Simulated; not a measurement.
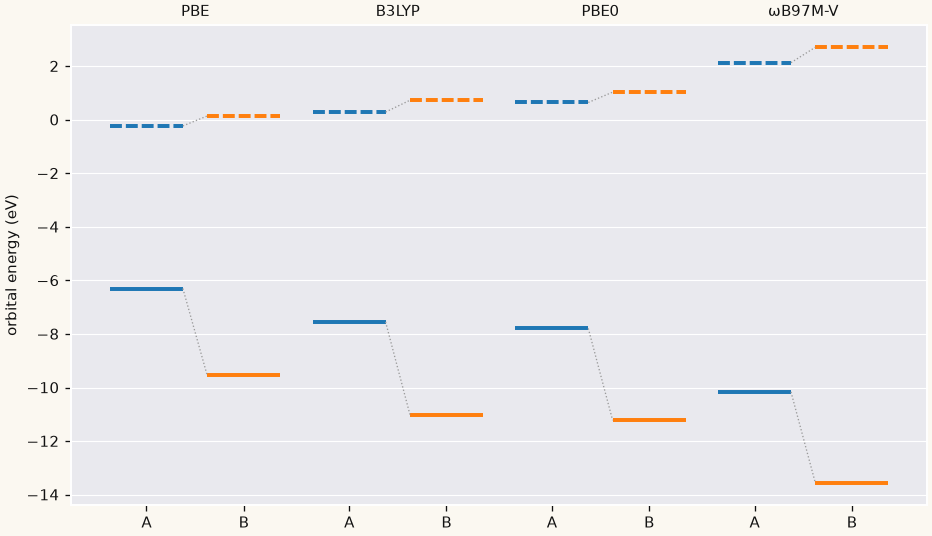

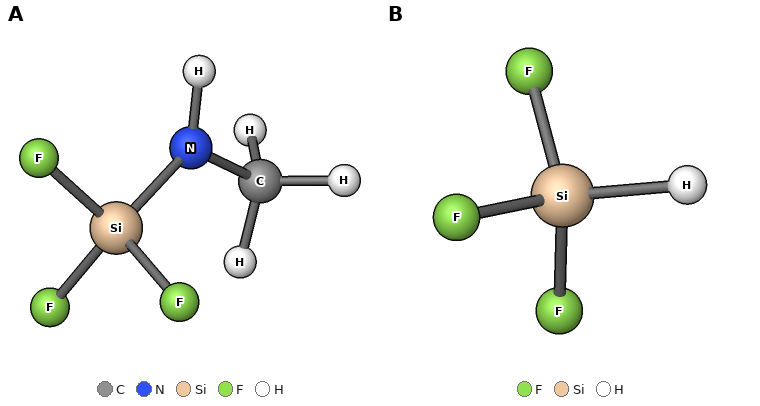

One change: A, CH₄F₃NSi (SMILES CN[Si](F)(F)F), becomes B, SiHF₃ (SMILES F[SiH](F)F). CH₄N (bound through N) on Si is replaced by H. HOMO (solid) and LUMO (dashed) computed in def2-TZVPP at PBE0-D4/def2-TZVP geometries, both minima by their frequencies, gas phase. Empty levels above zero depend strongly on the basis.

What does the change do to HOMO and LUMO?

PBE: the HOMO falls by 3.24 eV, the LUMO rises by 0.37 eV, and the separation goes from 6.07 to 9.69 eV. B3LYP: the HOMO falls by 3.46 eV, the LUMO rises by 0.44 eV, and the separation goes from 7.84 to 11.73 eV. PBE0: the HOMO falls by 3.43 eV, the LUMO rises by 0.39 eV, and the separation goes from 8.44 to 12.25 eV. ωB97M-V: the HOMO falls by 3.40 eV, the LUMO rises by 0.58 eV, and the separation goes from 12.29 to 16.26 eV.

Do the functionals agree on the effect?

They agree on the direction for both levels; the HOMO shift lies between −3.46 and −3.24 eV and the LUMO shift between 0.37 and 0.58 eV, while the separations themselves differ by up to 6.6 eV between functionals.
